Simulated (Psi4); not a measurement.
# AlH3SO (SMILES [OH][AlH][SH]): levels of theory compared

Aim: a comparison of 4 runs (HF/6-311G**, MP2/6-31G**, BCCD/6-31G, LCCSD/3-21G) of AlH3SO. 

The calculation is run with Psi4 1.11.

### 1 The system as given

AlH3SO: 6 atoms, total charge 0, spin state singlet. SMILES: `[OH][AlH][SH]`. Geometry: relaxed at PBE0-D4/def2-TZVP. This is one conformer, not always the lowest.

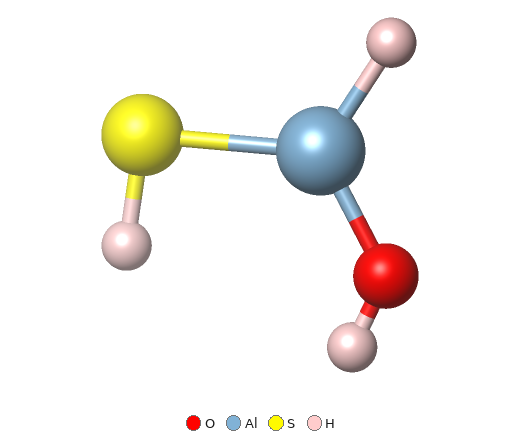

The structure, seen from a chosen angle (oxygen red, aluminium light blue, sulfur yellow, hydrogen pink).

### 2 The energy at HF/6-311G(d,p) (run 1)

job.in

```
memory 1.6 GB

molecule m {
  0 1
  O     -1.108900    -0.531100    -0.885000
  Al     0.267100     0.390800    -0.551000
  S      1.228200     0.385700     1.412200
  H     -1.564400    -1.105800    -0.273700
  H      0.868700     1.276400    -1.698100
  H      0.351400    -0.480000     1.949300
  units angstrom
  symmetry c1
}

set basis 6-311G**
set reference rhf
set puream true
set e_convergence 1e-09
set d_convergence 1e-08
set scf_type pk

E, wfn = energy("hf", return_wfn=True)
oeprop(wfn, "DIPOLE", "MULLIKEN_CHARGES", "WIBERG_LOWDIN_INDICES")
```

On the command line:

```bash
psi4 job.in job.out -n 1
```

job.out:

```text
[...]
  Running in c1 symmetry.
[...]
  Nuclear repulsion =  131.686377877149908
[...]
  Multiplicity = 1
[...]
  Nalpha       = 20
  Nbeta        = 20
[...]
    Number of basis functions: 88
[...]
   @RHF iter   1:  -716.05701148901539   -8.49346e-01   6.63515e-03 ADIIS/DIIS
[...]
   @RHF iter  11:  -716.18781171326850   -7.84439e-12   5.92211e-09 DIIS
[...]
    Orbital Energies [Eh]
    ---------------------
    Doubly Occupied:
       1A    -91.950920     2A    -58.500260     3A    -20.542591
       4A     -8.955202     5A     -6.637405     6A     -6.636337
       7A     -6.635144     8A     -4.911451     9A     -3.227587
      10A     -3.226937    11A     -3.225648    12A     -1.315797
      13A     -0.960866    14A     -0.698936    15A     -0.566571
      16A     -0.543201    17A     -0.511384    18A     -0.485149
      19A     -0.429265    20A     -0.388927
[...]
  @RHF Final Energy:  -716.18781171326850
   => Energetics <=
    Nuclear Repulsion Energy =            131.6863778771499085
    One-Electron Energy =               -1255.0492217874380003
    Two-Electron Energy =                 407.1750321970195614
    Total Energy =                       -716.1878117132685020
[...]
 Multipole Moments:
 ------------------------------------------------------------------------------------
     Multipole            Electronic (a.u.)      Nuclear  (a.u.)        Total (a.u.)
 ------------------------------------------------------------------------------------
 L = 1.  Multiply by 2.5417464519 to convert [e a0] to [Debye]
 Dipole X            :          0.7598782           -1.2411211           -0.4812429
 Dipole Y            :          0.5287001           -0.9906190           -0.4619189
 Dipole Z            :          0.1371930            0.1271209            0.2643139
 Magnitude           :                                                    0.7175135
[...]
  Mulliken Charges: (a.u.)
   Center  Symbol    Alpha    Beta     Spin     Total
       1     O     4.37115  4.37115  0.00000 -0.74229
       2    AL     5.99525  5.99525  0.00000  1.00951
       3     S     8.18854  8.18854  0.00000 -0.37707
       4     H     0.35458  0.35458  0.00000  0.29085
       5     H     0.61686  0.61686  0.00000 -0.23373
       6     H     0.47363  0.47363  0.00000  0.05274
   Total alpha = 20.00000, Total beta = 20.00000, Total charge =  0.00000
  Wiberg Bond Indices using Orthogonal Lowdin Orbitals:
[...]
```

Run time: 5.1 s. Hardware: 1 thread of AMD EPYC, shared host; peak memory 0.29 GiB.

### 3 The energy at MP2/6-31G(d,p) (fitted SCF, Cartesian functions, IEF-PCM chlorobenzene) (run 2)

alh3os.xyz

```xyz
6
AlH3OS
O     -1.108900    -0.531100    -0.885000
Al     0.267100     0.390800    -0.551000
S      1.228200     0.385700     1.412200
H     -1.564400    -1.105800    -0.273700
H      0.868700     1.276400    -1.698100
H      0.351400    -0.480000     1.949300
```

job.py

```python
import psi4

psi4.set_memory('1600 MB')
psi4.set_num_threads(1)
psi4.set_output_file('alh3os.out', False)

with open('alh3os.xyz') as f:
    atoms = ''.join(f.readlines()[2:])
molecule = psi4.geometry('0 1\n' + atoms + 'symmetry c1')

psi4.set_options(dict(basis='6-31G**', reference='rhf', scf_type='df', freeze_core=True, mp2_type='conv', pcm=True))
psi4.pcm_helper("""
  Units = Angstrom
  Medium {
    SolverType = IEFPCM
    Solvent = Chlorobenzene
  }
  Cavity {
    Type = GePol
    RadiiSet = UFF
    Scaling = False
    Area = 0.5
    Mode = Implicit
  }
""")

E, wfn = psi4.energy('mp2', molecule=molecule, return_wfn=True)
print('E =', round(E, 9))
for k, v in sorted(psi4.core.scalar_variables().items()):
    print(f'{k:45s} {v:18.10f}')
```

On the command line:

```bash
python job.py
```

alh3os.out:

```text
[...]
  Running in c1 symmetry.
[...]
  Nuclear repulsion =  131.686377877149908
[...]
  Multiplicity = 1
[...]
  Nalpha       = 20
  Nbeta        = 20
[...]
    Number of basis functions: 68
[...]
   @DF-RHF iter   1:  -716.02630687805436   -8.52893e-01   7.31296e-03 DIIS/ADIIS
[...]
   @DF-RHF iter  11:  -716.13630731442322   -3.52429e-12   3.41412e-09 DIIS
[...]
    Orbital Energies [Eh]
    ---------------------
    Doubly Occupied:
       1A    -91.929676     2A    -58.485760     3A    -20.551476
       4A     -8.943732     5A     -6.626610     6A     -6.625201
       7A     -6.623909     8A     -4.908096     9A     -3.223520
      10A     -3.222075    11A     -3.220835    12A     -1.307578
      13A     -0.953042    14A     -0.688634    15A     -0.557189
      16A     -0.536439    17A     -0.503873    18A     -0.479352
      19A     -0.424723    20A     -0.384404
[...]
  @DF-RHF Final Energy:  -716.13630731442322
   => Energetics <=
    Nuclear Repulsion Energy =            131.6863778771499085
    One-Electron Energy =               -1254.9578296050735844
    Two-Electron Energy =                 407.1473941480110170
    PCM Polarization Energy =              -0.0122497345105566
    Total Energy =                       -716.1363073144232203
[...]
 Multipole Moments:
 ------------------------------------------------------------------------------------
     Multipole            Electronic (a.u.)      Nuclear  (a.u.)        Total (a.u.)
 ------------------------------------------------------------------------------------
 L = 1.  Multiply by 2.5417464519 to convert [e a0] to [Debye]
 Dipole X            :          0.6260864           -1.2411211           -0.6150347
 Dipole Y            :          0.4238530           -0.9906190           -0.5667660
 Dipole Z            :          0.1470732            0.1271209            0.2741941
 Magnitude           :                                                    0.8801555
[...]
	SCS-MP2 Total Energy (a.u.)        :  -716.50183133408939
	SOS-MP2 Total Energy (a.u.)        :  -716.47211135765735
	SCSN-MP2 Total Energy (a.u.)       :  -716.29322878998391
[...]
	SOS-PI-MP2 Total Energy (a.u.)     :  -716.52807869819640
[...]
	MP2 Total Energy (a.u.)            :  -716.50530394641419
[...]
```

On the terminal:

```text
E = -716.505303946
CURRENT CORRELATION ENERGY                         -0.3689966320
CURRENT ENERGY                                   -716.5053039464
CURRENT REFERENCE ENERGY                         -716.1363073144
DD SOLVATION ENERGY                                 0.0000000000
HF KINETIC ENERGY                                 715.6792196334
HF POTENTIAL ENERGY                             -1431.8155269479
HF TOTAL ENERGY                                  -716.1240575799
MP2 CORRELATION ENERGY                             -0.3689966320
MP2 DOUBLES ENERGY                                 -0.3689966320
MP2 OPPOSITE-SPIN CORRELATION ENERGY               -0.2798367027
MP2 SAME-SPIN CORRELATION ENERGY                   -0.0891599293
MP2 SINGLES ENERGY                                  0.0000000000
MP2 TOTAL ENERGY                                 -716.5053039464
NUCLEAR REPULSION ENERGY                          131.6863778771
ONE-ELECTRON ENERGY                             -1254.9578296051
PCM POLARIZATION ENERGY                            -0.0122497345
PE ENERGY                                           0.0000000000
SCF ITERATION ENERGY                             -716.1363073144
SCF ITERATIONS                                     11.0000000000
SCF TOTAL ENERGY                                 -716.1363073144
SCS(N)-MP2 CORRELATION ENERGY                      -0.1569214756
SCS(N)-MP2 TOTAL ENERGY                          -716.2932287900
SCS-MP2 CORRELATION ENERGY                         -0.3655240197
SCS-MP2 TOTAL ENERGY                             -716.5018313341
SCS-MP2-VDW CORRELATION ENERGY                     -0.4027709441
SCS-MP2-VDW TOTAL ENERGY                         -716.5390782585
SOS-MP2 CORRELATION ENERGY                         -0.3358040432
SOS-MP2 TOTAL ENERGY                             -716.4721113577
SOS-PI-MP2 CORRELATION ENERGY                      -0.3917713838
SOS-PI-MP2 TOTAL ENERGY                          -716.5280786982
TWO-ELECTRON ENERGY                               407.1473941480
```

It took 11 s on 1 thread of AMD EPYC, shared host; peak memory 0.28 GiB.

Run 3 isn't shown in full; the table further down has it.

### 4 The energy at LCCSD/3-21G (run 4)

input.in

```
memory 1600 mb

molecule geom {
  0 1
  O     -1.108900    -0.531100    -0.885000
  Al     0.267100     0.390800    -0.551000
  S      1.228200     0.385700     1.412200
  H     -1.564400    -1.105800    -0.273700
  H      0.868700     1.276400    -1.698100
  H      0.351400    -0.480000     1.949300
  units angstrom
  no_reorient
  no_com
}

set scf_type pk
set freeze_core true

energy_value, wavefunction = energy("lccsd/3-21G", return_wfn=True)
print_variables()
```

On the command line:

```bash
psi4 -i input.in -o input.out -n 1
```

input.out:

```text
[...]
  Running in c1 symmetry.
[...]
  Nuclear repulsion =  131.686377877149908
[...]
  Multiplicity = 1
[...]
  Nalpha       = 20
  Nbeta        = 20
[...]
    Number of basis functions: 41
[...]
   @RHF iter   1:  -712.31873664249997   -7.89890e-01   1.16410e-02 DIIS/ADIIS
[...]
   @RHF iter  11:  -712.42600820268956   -7.95808e-13   2.66671e-09 DIIS
[...]
    Orbital Energies [Eh]
    ---------------------
    Doubly Occupied:
       1A    -91.307497     2A    -58.100976     3A    -20.441634
       4A     -8.908772     5A     -6.583524     6A     -6.581606
       7A     -6.578960     8A     -4.910237     9A     -3.214449
      10A     -3.213869    11A     -3.213167    12A     -1.312421
      13A     -0.979186    14A     -0.690181    15A     -0.569413
      16A     -0.528889    17A     -0.501232    18A     -0.482699
      19A     -0.422911    20A     -0.394374
[...]
  @RHF Final Energy:  -712.42600820268956
   => Energetics <=
    Nuclear Repulsion Energy =            131.6863778771499085
    One-Electron Energy =               -1250.3527791823862572
    Two-Electron Energy =                 406.2403931025468182
    Total Energy =                       -712.4260082026895589
[...]
 Multipole Moments:
 ------------------------------------------------------------------------------------
     Multipole            Electronic (a.u.)      Nuclear  (a.u.)        Total (a.u.)
 ------------------------------------------------------------------------------------
 L = 1.  Multiply by 2.5417464519 to convert [e a0] to [Debye]
 Dipole X            :        -26.9870896           26.2823110           -0.7047786
 Dipole Y            :        -13.2355457           12.6486928           -0.5868528
 Dipole Z            :        -15.5954797           15.7408517            0.1453720
 Magnitude           :                                                    0.9285699
[...]
      * SCS-MP2 total energy:                 -712.635591040913
[...]
      * MP2 total energy:                     -712.634200175920
[...]
```

Wall time 5.4 s (1 thread of AMD EPYC, shared host); peak memory 0.19 GiB.

### 5 The series

```
run                                                                 level  integrals  integral approximation  Cartesian functions  energy (Eh)  HOMO energy (eV)  LUMO energy (eV)  HOMO–LUMO gap (eV)  wall time
  1                                                           HF/6-311G**         pk                    none                   no  -716.187812            -10.58              1.80               12.38      5.1 s
  2  MP2/6-31G** (fitted SCF, Cartesian functions, IEF-PCM chlorobenzene)         df       program's default                  yes  -716.505304            -10.46              2.53               12.99       11 s
  3                                          BCCD/6-31G (density fitting)    disk_df       program's default                  yes  -716.255098            -10.82              1.82               12.65       26 s
  4                                                           LCCSD/3-21G         pk                    none                  yes  -712.657967            -10.73              2.11               12.84      5.4 s
```

### 6 Results

| quantity | value |
| --- | --- |
| run 4: total energy | -712.65797 Eh |
| run 4: HOMO energy (Hartree–Fock orbitals) | -10.73 eV |
| run 4: LUMO energy (Hartree–Fock orbitals) | 2.11 eV |
| run 4: HOMO–LUMO gap (Hartree–Fock orbitals) | 12.84 eV |
| run 4: correlation energy (11 core orbitals frozen) | -232.0 mEh |

All runs together took 47 s, the longest 26 s.
